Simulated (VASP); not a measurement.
Potential calculation of PbSe (part 1 of 2)

PbSe (Fm-3m, 2 atoms in the cell), computed with Kohn-Sham DFT of a periodic cell, PBE, spin-orbit coupling, VASP PAW PBE potentials, recommended (VASP 6.6.1).

The structure was built on a prototype by a generator; it need not be a known phase.

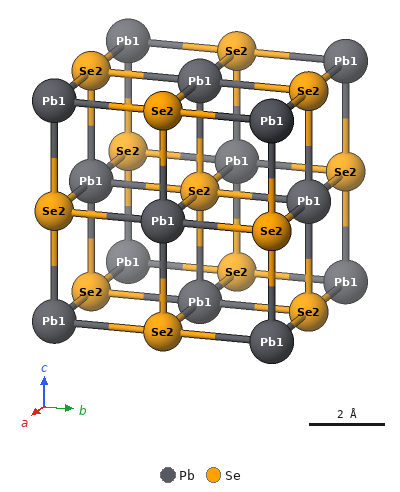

Fig. 1: The input geometry (ball-and-stick view of the cell 4 times as large as that of the calculation, set on its symmetry axes, seen slightly off an axis; atoms are numbered from 1 in the order of the input). Near neighbours in the crystal (not all of them lie inside the picture): Pb has 6 Se at 3.07 Å; Se has 6 Pb at 3.07 Å.

**INCAR**
```
ALGO = Normal
EDIFF = 1E-6
ENCUT = 520
GGA = PE
GGA_COMPAT = False
ISIF = 2
ISMEAR = 0
KPAR = 4
LASPH = True
LCHARG = True
LNONCOLLINEAR = True
LORBIT = 11
LREAL = False
LSORBIT = True
LVHAR = True
LWAVE = False
MAGMOM = 0 0 0 0 0 0
NELM = 100
PREC = Accurate
SIGMA = 0.02
```

**KPOINTS**
```
k-points
0
Gamma
  10 10 10
```

**POSCAR**
```
PbSe                                    
1.0
    0.0000000000      3.0740805721      3.0740805721
    3.0740805721     -0.0000000000      3.0740805721
    3.0740805721      3.0740805721     -0.0000000000
  Pb              Se            
     1     1
Direct
     0.0000000000000000    0.0000000000000000    0.0000000000000000
     0.5000000000000000    0.5000000000000000    0.5000000000000000
```

Launch command:
```bash
cat potpaw_PBE.64/Pb_d/POTCAR potpaw_PBE.64/Se/POTCAR > POTCAR
mpirun -np 4 vasp_ncl > vasp.out
```

**OSZICAR**
```
N       E                     dE             d eps       ncg     rms          rms(c)
DAV:   1     0.203693506822E+03    0.20369E+03   -0.92391E+03  2632   0.149E+03
DAV:   2     0.134015868333E+02   -0.19029E+03   -0.18467E+03  2664   0.394E+02
DAV:   3    -0.787174605465E+01   -0.21273E+02   -0.20790E+02  3412   0.152E+02
DAV:   4    -0.882508925479E+01   -0.95334E+00   -0.94932E+00  3148   0.335E+01
DAV:   5    -0.885954360194E+01   -0.34454E-01   -0.34449E-01  3676   0.670E+00    0.267E+00
DAV:   6    -0.860611977973E+01    0.25342E+00   -0.56333E-01  3600   0.698E+00    0.145E+00
DAV:   7    -0.860767473915E+01   -0.15550E-02   -0.12898E-01  3056   0.206E+00    0.892E-01
DAV:   8    -0.861053013906E+01   -0.28554E-02   -0.11116E-02  3120   0.139E+00    0.426E-01
DAV:   9    -0.861089907784E+01   -0.36894E-03   -0.10698E-03  2928   0.328E-01    0.166E-01
DAV:  10    -0.861065349218E+01    0.24559E-03   -0.13906E-03  3556   0.448E-01    0.392E-02
DAV:  11    -0.861071194456E+01   -0.58452E-04   -0.22323E-04  2872   0.114E-01    0.103E-02
DAV:  12    -0.861071801951E+01   -0.60749E-05   -0.16868E-05  3208   0.485E-02    0.604E-03
DAV:  13    -0.861071793926E+01    0.80252E-07   -0.58661E-07  2224   0.881E-03
   1 F= -.86107179E+01 E0= -.86107112E+01  d E =-.135655E-04  mag=     0.0000     0.0000    -0.0000
```

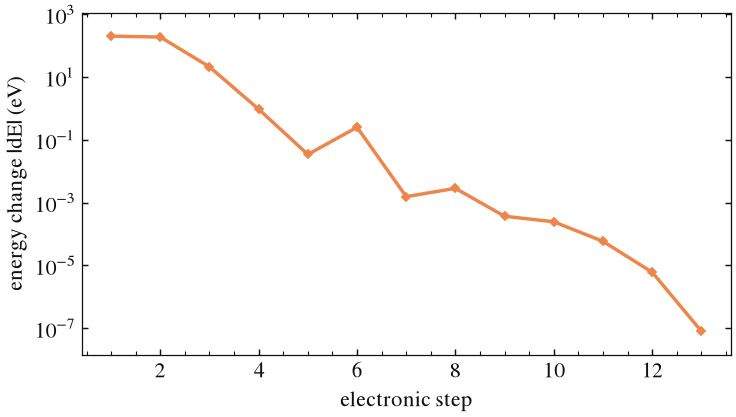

Fig. 2: Convergence of the self-consistent field: energy change |dE| against the electronic step. It takes 13 electronic steps. The density is held fixed in the first few steps, and dE rises again when its update begins.

**Parts of OUTCAR**
```
EDIFF = 1E-6
   ENCUT = 520
   GGA = PE
   ISIF = 2
   ISMEAR = 0
   LASPH = True
   LNONCOLLINEAR = True
   LORBIT = 11
   LREAL = False
   LSORBIT = True
   NELM = 100
   PREC = Accurate

 ion  position               nearest neighbor table
   1  0.000  0.000  0.000-   2 3.07   2 3.07   2 3.07   2 3.07   2 3.07   2 3.07
   2  0.500  0.500  0.500-   1 3.07   1 3.07   1 3.07   1 3.07   1 3.07   1 3.07

  LATTYP: Found a face centered cubic cell.
 ALAT       =     6.1481611442

  Lattice vectors:

 A1 = (   0.0000000000,   3.0740805721,   3.0740805721)
 A2 = (   3.0740805721,   0.0000000000,   3.0740805721)
 A3 = (   3.0740805721,   3.0740805721,   0.0000000000)

Analysis of symmetry for initial positions (statically):
=====================================================================
 Subroutine PRICEL returns:
 Original cell was already a primitive cell.

 Routine SETGRP: Setting up the symmetry group for a
 face centered cubic supercell.

 Subroutine GETGRP returns: Found 48 space group operations
 (whereof 48 operations were pure point group operations)
 out of a pool of 48 trial point group operations.

The static configuration has the point symmetry O_h .

Analysis of symmetry for dynamics (positions and initial velocities):
=====================================================================
 Subroutine PRICEL returns:
 Original cell was already a primitive cell.

 Routine SETGRP: Setting up the symmetry group for a
 face centered cubic supercell.

 Subroutine GETGRP returns: Found 48 space group operations
 (whereof 48 operations were pure point group operations)
 out of a pool of 48 trial point group operations.

The dynamic configuration has the point symmetry O_h .

Analysis of structural, dynamic, and magnetic symmetry:
=====================================================================
 Subroutine PRICEL returns:
 Original cell was already a primitive cell.

 Routine SETGRP: Setting up the symmetry group for a
 face centered cubic supercell.

 Subroutine GETGRP returns: Found 48 space group operations
 (whereof 48 operations were pure point group operations)
 out of a pool of 48 trial point group operations.

The overall configuration has the point symmetry O_h .

 Subroutine INISYM returns: Found 48 space group operations
 (whereof 48 operations are pure point group operations),
 and found     1 'primitive' translations

----------------------------------------------------------------------------------------

                                     Primitive cell

  volume of cell :      58.0999

  direct lattice vectors                    reciprocal lattice vectors
     0.000000000  3.074080572  3.074080572    -0.162650259  0.162650259  0.162650259
     3.074080572  0.000000000  3.074080572     0.162650259 -0.162650259  0.162650259
     3.074080572  3.074080572  0.000000000     0.162650259  0.162650259 -0.162650259

  length of vectors
     4.347406437  4.347406437  4.347406437     0.281718512  0.281718512  0.281718512

  position of ions in fractional coordinates (direct lattice)
     0.000000000  0.000000000  0.000000000
     0.500000000  0.500000000  0.500000000

  ion indices of the primitive-cell ions
   primitive index   ion index
                 1           1
                 2           2

----------------------------------------------------------------------------------------

 KPOINTS: k-points

Automatic generation of k-mesh.
 Grid dimensions read from file:
 generate k-points for:   10   10   10

 Generating k-lattice:

  Cartesian coordinates                     Fractional coordinates (reciprocal lattice)
    -0.016265026  0.016265026  0.016265026     0.100000000  0.000000000  0.000000000
     0.016265026 -0.016265026  0.016265026     0.000000000  0.100000000  0.000000000
     0.016265026  0.016265026 -0.016265026     0.000000000  0.000000000  0.100000000

  Length of vectors
     0.028171851  0.028171851  0.028171851

  Shift w.r.t. Gamma in fractional coordinates (k-lattice)
     0.000000000  0.000000000  0.000000000

 Subroutine IBZKPT returns following result:
 ===========================================

 Found     47 irreducible k-points:

 Following reciprocal coordinates:
            Coordinates               Weight
  0.000000  0.000000  0.000000      1.000000
  0.100000  0.000000  0.000000      8.000000
  0.200000  0.000000  0.000000      8.000000
  0.300000  0.000000  0.000000      8.000000
  0.400000  0.000000  0.000000      8.000000
  0.500000  0.000000  0.000000      4.000000
  0.100000  0.100000  0.000000      6.000000
  0.200000  0.100000  0.000000     24.000000
  0.300000  0.100000  0.000000     24.000000
  0.400000  0.100000  0.000000     24.000000
  0.500000  0.100000  0.000000     24.000000
 -0.400000  0.100000  0.000000     24.000000
 -0.300000  0.100000  0.000000     24.000000
 -0.200000  0.100000  0.000000     24.000000
 -0.100000  0.100000  0.000000     12.000000
  0.200000  0.200000  0.000000      6.000000
  0.300000  0.200000  0.000000     24.000000
  0.400000  0.200000  0.000000     24.000000
  0.500000  0.200000  0.000000     24.000000
 -0.400000  0.200000  0.000000     24.000000
 -0.300000  0.200000  0.000000     24.000000
 -0.200000  0.200000  0.000000     12.000000
  0.300000  0.300000  0.000000      6.000000
  0.400000  0.300000  0.000000     24.000000
 [... further k-points ...]
   k-points           NKPTS =     47   k-points in BZ     NKDIM =     47   number of bands    NBANDS=     28
   number of dos      NEDOS =    301   number of ions     NIONS =      2
   total plane-waves  NPLWV =  32768
   dimension x,y,z NGX =    32 NGY =   32 NGZ =   32
   dimension x,y,z NGXF=    64 NGYF=   64 NGZF=   64
   ions per type =               1   1
   NGX,Y,Z   is equivalent  to a cutoff of  12.24, 12.24, 12.24 a.u.
   NGXF,Y,Z  is equivalent  to a cutoff of  24.47, 24.47, 24.47 a.u.
 SYSTEM =  unknown system
   PREC   = accura    normal or accurate (medium, high low for compatibility)
   ISTART =      0    job   : 0-new  1-cont  2-samecut
   ICHARG =      2    charge: 1-file 2-atom 10-const
   ISPIN  =      1    spin polarized calculation?
   LNONCOLLINEAR =      T non collinear calculations
   LSORBIT =      T    spin-orbit coupling
   LASPH  =      T    aspherical Exc in radial PAW
   ENCUT  =  520.0 eV  38.22 Ry    6.18 a.u.   8.08  8.08  8.08*2*pi/ulx,y,z
   NELM   =    100;   NELMIN=  2; NELMDL= -5     # of ELM steps
   EDIFF  = 0.1E-05   stopping-criterion for ELM
   LREAL  =      F    real-space projection
   EDIFFG = 0.1E-04   stopping-criterion for IOM
   NSW    =      0    number of steps for IOM
   IBRION =     -1    ionic relax: 0-MD 1-quasi-New 2-CG
   NFREE  =      0    steps in history (QN), initial steepest desc. (CG)
   ISIF   =      2    stress and relaxation
   ISYM   =      2    0-nonsym 1-usesym 2-fastsym
   POTIM  = 0.5000    time-step for ionic-motion
   TEBEG  =    0.0;   TEEND  =   0.0 temperature during run
   PSTRESS=    0.0 pullay stress
   NELECT =      20.0000    total number of electrons
   NUPDOWN=      -1.0000    fix difference up-down
   EMIN   =  10.00;   EMAX   =-10.00  energy-range for DOS
   EFERMI =   0.00;   METHOD = LEGACY
   ISMEAR =     0;   SIGMA  =   0.02  broadening in eV -4-tet -1-fermi 0-gaus
   EFERMI_NEDOS =   21; number of points for ismear=-14 and -15
   IALGO  =     38    algorithm
   IMIX   =      4    mixing-type and parameters
     AMIX     =   0.40;   BMIX     =  1.00
     AMIX_MAG =   1.60;   BMIX_MAG =  1.00
  volume/ion in A,a.u.               =      29.05       196.04
  Fermi-wavevector in a.u.,A,eV,Ry     =   1.147342  2.168162 17.910625  1.316394
  Thomas-Fermi vector in A             =   2.284022
   LORBIT       =     11    0 simple, 1 ext, 2 COOP (PROOUT), +10 PAW based schemes
   GGA     = PE    functional components
   LHFCALC =     F    Hartree Fock is set to
   AEXX    =    0.0000 exact exchange contribution
   IVDW    =     0    specifies the selected vdW correction
   LEPSILON=     F    determine dielectric tensor
   LRPA    =     F    only Hartree local field effects (RPA)
 Gauss-broadening in eV      SIGMA  =   0.02
  energy-cutoff  :      520.00
  volume of cell :       58.10
 maximum number of plane-waves:      3176
   NGX = 17   NGY = 17   NGZ = 17

 number of electron      20.0000000 magnetization       0.0000000      0.0000000      0.0000000

 number of electron      19.9999996 magnetization      -0.0000000     -0.0000000     -0.0000000

 number of electron      19.9999996 magnetization       0.0000000      0.0000000     -0.0000000

 number of electron      19.9999996 magnetization      -0.0000000     -0.0000000      0.0000000

 Free energy of the ion-electron system (eV)
  ---------------------------------------------------
  ext. energy  EPLUGINS =         0.00000000
  ---------------------------------------------------
  free energy    TOTEN  =        -8.61071794 eV

  energy without entropy =       -8.61070437  energy(sigma->0) =       -8.61071116

 E-fermi :   4.8606     XC(G=0):  -9.4664     alpha+bet :-10.0888

 val. band max:        4.8330772993   @ k =   0.5000   0.0000   0.0000
 cond. band min:       4.8881449529   @ k =   0.5000   0.0000   0.0000
 fundamental gap:      0.0550676535
 Fermi energy:         4.8606111269
```

Timing: the VASP run behind this (2 atoms in its input) took 35 s (wall time) on 4 MPI ranks of AMD EPYC 7R13 (Zen 3). The host was shared, so the time is rough.
